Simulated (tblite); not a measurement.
**C3H4O2Si: geometry relaxation**

The run: geometry relaxation of C3H4O2Si. Method and program: GFN2-xTB geometry optimisation, gas phase (tblite 0.8.0).

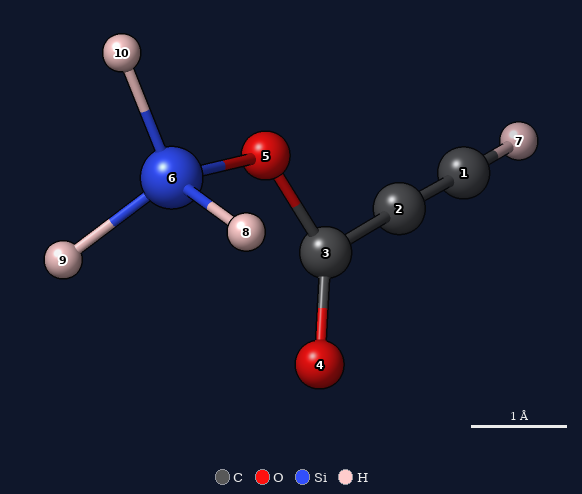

*The starting structure (ball-and-stick view, seen at a tilt; atoms are numbered from 1 in the order of the input).*

Bond lengths as drawn: C–C 1.21 to 1.43 Å, C–H 1.06 Å, C–O 1.21 to 1.36 Å, H–Si 1.48 Å and O–Si 1.66 Å.

The input
```
{"job": {"xc": "GFN2-xTB", "basis": "xTB", "kind": "relax"}, "charge": 0, "multiplicity": 1}
C      3.055800    -0.153200    -0.130000
C      1.858700    -0.353400    -0.143300
C      0.450500    -0.612900    -0.135500
O      0.009500    -1.744600    -0.148400
O     -0.270800     0.536200    -0.134800
Si    -1.926600     0.550200    -0.151200
H      4.098100     0.031900    -0.128900
H     -2.441300    -0.099400     1.078200
H     -2.433100    -0.108700    -1.373200
H     -2.391900     1.958700    -0.146800
```

The first line tells a small driver script what to run in tblite; the rest is the geometry in Å.

Hardware: 1 CPU thread, shared host.

Command:
```bash
OMP_NUM_THREADS=1 python <driver script> task.json out
```

Output
```
step      E/eV     max force
  0    -498.02933    1.694
  1    -498.02706    3.767
  2    -498.09160    0.952
  3    -498.09956    1.044
  4    -498.11260    0.390
  5    -498.12286    0.345
  6    -498.13292    0.495
  7    -498.14609    0.423
  8    -498.15624    0.351
  9    -498.16256    0.207
 10    -498.16563    0.189
 11    -498.16718    0.117
 12    -498.16815    0.102
 13    -498.16892    0.098
 14    -498.16955    0.115
 15    -498.17005    0.082
 16    -498.17043    0.049
 17    -498.17072    0.052
 18    -498.17091    0.048
 19    -498.17101    0.032
 20    -498.17105    0.024
 21    -498.17108    0.015
 22    -498.17111    0.019
 23    -498.17113    0.016
 24    -498.17114    0.011
 25    -498.17117    0.017
 26    -498.17120    0.023
 27    -498.17125    0.021
 28    -498.17128    0.015
 29    -498.17129    0.011
 30    -498.17130    0.010
 31    -498.17131    0.015
 32    -498.17132    0.015
 33    -498.17133    0.008
 34    -498.17133    0.002
```

Trajectory as extended XYZ (Å, eV, eV/Å), 12 frames, from step=0 to step=34
```
10
Properties=species:S:1:pos:R:3:forces:R:3 step=0 energy=-498.02933
C     3.0558   -0.1532   -0.1300   -1.1270  -0.1570  -0.0280
C     1.8587   -0.3534   -0.1433    1.6250   0.4720   0.0790
C     0.4505   -0.6129   -0.1355   -0.5320  -0.3720  -0.1250
O     0.0095   -1.7446   -0.1484   -0.0480   1.3380   0.0510
O    -0.2708    0.5362   -0.1348    0.2680  -0.9890   0.0030
Si   -1.9266    0.5502   -0.1512   -0.9640  -0.0080   0.1010
H     4.0981    0.0319   -0.1289   -0.2880  -0.0840  -0.0030
H    -2.4413   -0.0994    1.0782    0.2570   0.0830  -0.3400
H    -2.4331   -0.1087   -1.3732    0.2490   0.0730   0.2790
H    -2.3919    1.9587   -0.1468    0.5600  -0.3580  -0.0170
10
Properties=species:S:1:pos:R:3:forces:R:3 step=3 energy=-498.09956
C     3.0545   -0.1521   -0.1307   -0.1060   0.0130  -0.0120
C     1.8693   -0.3437   -0.1408    0.1200   0.1550   0.0280
C     0.4538   -0.6010   -0.1396   -0.4890  -0.9090  -0.0370
O    -0.0048   -1.7272   -0.1470    0.2280   1.0190   0.0140
O    -0.2740    0.5096   -0.1349   -0.3110   0.0520  -0.0140
Si   -1.9518    0.5476   -0.1482   -0.0650  -0.1630   0.0070
H     4.0885    0.0288   -0.1289    0.0490  -0.0220   0.0020
H    -2.4328   -0.0982    1.0682    0.0690  -0.0760  -0.0070
H    -2.4245   -0.1073   -1.3645    0.0890  -0.0500   0.0290
H    -2.3693    1.9482   -0.1474    0.4160  -0.0190  -0.0110
10
Properties=species:S:1:pos:R:3:forces:R:3 step=6 energy=-498.13292
C     3.0525   -0.1486   -0.1320   -0.0100   0.0300  -0.0040
C     1.8657   -0.3271   -0.1376   -0.1920   0.0520  -0.0090
C     0.4429   -0.6008   -0.1431    0.0200   0.4930   0.0420
O    -0.0195   -1.7036   -0.1459   -0.1260  -0.4550  -0.0170
O    -0.3010    0.5046   -0.1367    0.1880   0.1600  -0.0210
Si   -1.9635    0.5331   -0.1466   -0.0080  -0.0250   0.0010
H     4.0898    0.0258   -0.1287   -0.0380  -0.0210   0.0030
H    -2.4250   -0.1082    1.0674   -0.0600  -0.1570   0.1460
H    -2.4145   -0.1146   -1.3619   -0.0510  -0.1460  -0.1360
H    -2.3185    1.9440   -0.1487    0.2760   0.0680  -0.0040
10
Properties=species:S:1:pos:R:3:forces:R:3 step=9 energy=-498.16256
C     3.0380   -0.1407   -0.1343   -0.1070   0.0120   0.0110
C     1.8458   -0.2965   -0.1344   -0.0230  -0.0800  -0.0190
C     0.4201   -0.5763   -0.1428    0.1180  -0.0240   0.0240
O    -0.0413   -1.6886   -0.1465    0.1050   0.1110  -0.0060
O    -0.3181    0.5223   -0.1417    0.1460   0.0800   0.0080
Si   -1.9813    0.5080   -0.1440    0.0650   0.0280  -0.0030
H     4.0824    0.0179   -0.1282   -0.2060  -0.0210  -0.0040
H    -2.4216   -0.1431    1.0830   -0.0530  -0.0460  -0.0380
H    -2.4073   -0.1444   -1.3739   -0.0770  -0.0640   0.0180
H    -2.2076    1.9460   -0.1510    0.0310   0.0040   0.0080
10
Properties=species:S:1:pos:R:3:forces:R:3 step=12 energy=-498.16815
C     3.0290   -0.1387   -0.1335    0.0110   0.0130   0.0060
C     1.8405   -0.3008   -0.1357    0.0050  -0.0190   0.0000
C     0.4243   -0.5716   -0.1409   -0.0430   0.0060  -0.0150
O    -0.0361   -1.6831   -0.1469   -0.0410   0.0150   0.0070
O    -0.3074    0.5319   -0.1412   -0.0270   0.0010   0.0150
Si   -1.9744    0.5071   -0.1446    0.0520  -0.0020  -0.0110
H     4.0674    0.0161   -0.1286    0.0380   0.0170  -0.0030
H    -2.4263   -0.1507    1.0802    0.0010   0.0020  -0.1020
H    -2.4137   -0.1530   -1.3722   -0.0130  -0.0060   0.0960
H    -2.1944    1.9474   -0.1504    0.0190  -0.0260   0.0060
10
Properties=species:S:1:pos:R:3:forces:R:3 step=15 energy=-498.17005
C     3.0263   -0.1358   -0.1325    0.0310   0.0060   0.0000
C     1.8387   -0.3036   -0.1361    0.0100   0.0040  -0.0040
C     0.4221   -0.5684   -0.1417    0.0090  -0.0040   0.0110
O    -0.0417   -1.6779   -0.1463   -0.0720  -0.0400  -0.0040
O    -0.3058    0.5363   -0.1394    0.0480   0.0180  -0.0030
Si   -1.9675    0.5067   -0.1459   -0.0240   0.0350   0.0000
H     4.0649    0.0172   -0.1291    0.0380   0.0180   0.0010
H    -2.4281   -0.1555    1.0667   -0.0170  -0.0330   0.0080
H    -2.4181   -0.1591   -1.3599   -0.0200  -0.0340  -0.0110
H    -2.1819    1.9448   -0.1495   -0.0030   0.0300   0.0010
10
Properties=species:S:1:pos:R:3:forces:R:3 step=18 energy=-498.17091
C     3.0280   -0.1339   -0.1320   -0.0040  -0.0040  -0.0030
C     1.8403   -0.3060   -0.1368    0.0170  -0.0330   0.0030
C     0.4212   -0.5698   -0.1411    0.0110  -0.0150   0.0010
O    -0.0511   -1.6766   -0.1464    0.0020   0.0480   0.0000
O    -0.3007    0.5397   -0.1387   -0.0120  -0.0160  -0.0050
Si   -1.9652    0.5097   -0.1466    0.0030  -0.0100   0.0020
H     4.0678    0.0203   -0.1293   -0.0160   0.0140   0.0010
H    -2.4309   -0.1610    1.0603    0.0000  -0.0100   0.0120
H    -2.4225   -0.1654   -1.3544    0.0030  -0.0060  -0.0100
H    -2.1781    1.9476   -0.1489   -0.0040   0.0300  -0.0020
10
Properties=species:S:1:pos:R:3:forces:R:3 step=21 energy=-498.17108
C     3.0285   -0.1340   -0.1321    0.0000  -0.0020  -0.0020
C     1.8415   -0.3094   -0.1366   -0.0050  -0.0140   0.0030
C     0.4221   -0.5698   -0.1409   -0.0080   0.0080  -0.0030
O    -0.0532   -1.6748   -0.1464   -0.0040  -0.0140   0.0010
O    -0.3002    0.5395   -0.1390    0.0010   0.0100  -0.0030
Si   -1.9650    0.5101   -0.1465   -0.0040   0.0030   0.0020
H     4.0676    0.0222   -0.1292    0.0010   0.0120   0.0010
H    -2.4313   -0.1625    1.0602    0.0070   0.0020   0.0000
H    -2.4228   -0.1667   -1.3542    0.0090   0.0050   0.0020
H    -2.1784    1.9499   -0.1490    0.0040  -0.0110  -0.0010
10
Properties=species:S:1:pos:R:3:forces:R:3 step=24 energy=-498.17114
C     3.0282   -0.1343   -0.1324   -0.0050   0.0000   0.0000
C     1.8415   -0.3125   -0.1362   -0.0040   0.0090  -0.0010
C     0.4213   -0.5696   -0.1412    0.0010  -0.0110   0.0020
O    -0.0547   -1.6745   -0.1462   -0.0110   0.0000   0.0000
O    -0.3000    0.5405   -0.1396    0.0100  -0.0030  -0.0020
Si   -1.9652    0.5103   -0.1462    0.0090  -0.0020   0.0000
H     4.0672    0.0248   -0.1291   -0.0080   0.0050   0.0000
H    -2.4305   -0.1631    1.0601    0.0050   0.0020   0.0030
H    -2.4217   -0.1667   -1.3539    0.0040   0.0030  -0.0030
H    -2.1774    1.9498   -0.1492   -0.0010  -0.0010   0.0000
10
Properties=species:S:1:pos:R:3:forces:R:3 step=27 energy=-498.17125
C     3.0266   -0.1350   -0.1330   -0.0070   0.0080   0.0040
C     1.8403   -0.3161   -0.1355    0.0020   0.0010  -0.0030
C     0.4198   -0.5717   -0.1413    0.0040  -0.0120   0.0000
O    -0.0603   -1.6750   -0.1460   -0.0010   0.0210   0.0010
O    -0.2973    0.5414   -0.1410   -0.0080  -0.0190   0.0040
Si   -1.9631    0.5103   -0.1456    0.0170  -0.0090  -0.0040
H     4.0647    0.0307   -0.1288   -0.0110  -0.0030  -0.0010
H    -2.4275   -0.1633    1.0611    0.0070   0.0020   0.0000
H    -2.4181   -0.1656   -1.3543    0.0010  -0.0010  -0.0030
H    -2.1764    1.9489   -0.1494   -0.0020   0.0130   0.0030
10
Properties=species:S:1:pos:R:3:forces:R:3 step=30 energy=-498.17130
C     3.0254   -0.1344   -0.1329   -0.0010   0.0090   0.0030
C     1.8396   -0.3178   -0.1355   -0.0020  -0.0060  -0.0030
C     0.4194   -0.5730   -0.1413   -0.0030   0.0010   0.0000
O    -0.0632   -1.6748   -0.1458    0.0010  -0.0100   0.0010
O    -0.2962    0.5407   -0.1412    0.0010   0.0030   0.0040
Si   -1.9612    0.5100   -0.1457   -0.0070   0.0050  -0.0030
H     4.0627    0.0332   -0.1288    0.0020  -0.0020  -0.0010
H    -2.4253   -0.1631    1.0614    0.0060   0.0020  -0.0020
H    -2.4163   -0.1652   -1.3548    0.0000  -0.0020  -0.0020
H    -2.1760    1.9491   -0.1493    0.0020   0.0000   0.0030
10
Properties=species:S:1:pos:R:3:forces:R:3 step=34 energy=-498.17133
C     3.0239   -0.1319   -0.1321    0.0000   0.0000  -0.0010
C     1.8389   -0.3203   -0.1363    0.0000   0.0000   0.0000
C     0.4185   -0.5744   -0.1411    0.0000  -0.0010   0.0010
O    -0.0652   -1.6758   -0.1454    0.0010  -0.0020   0.0000
O    -0.2956    0.5403   -0.1405    0.0010   0.0000  -0.0020
Si   -1.9607    0.5105   -0.1465   -0.0010   0.0010   0.0010
H     4.0615    0.0347   -0.1291    0.0000   0.0010   0.0010
H    -2.4223   -0.1626    1.0614   -0.0010   0.0000   0.0000
H    -2.4149   -0.1653   -1.3557    0.0000   0.0010   0.0010
H    -2.1752    1.9496   -0.1486    0.0010   0.0000   0.0000
```

Key numbers

- outcome: converged
- total energy: −498.1713 eV
- peak memory: 0.23 GiB

Timing: the GFN2-xTB geometry optimisation behind this (10 atoms in its input) took 0.16 s of wall time on one thread of Arm Neoverse V1. The machine was shared with other jobs.
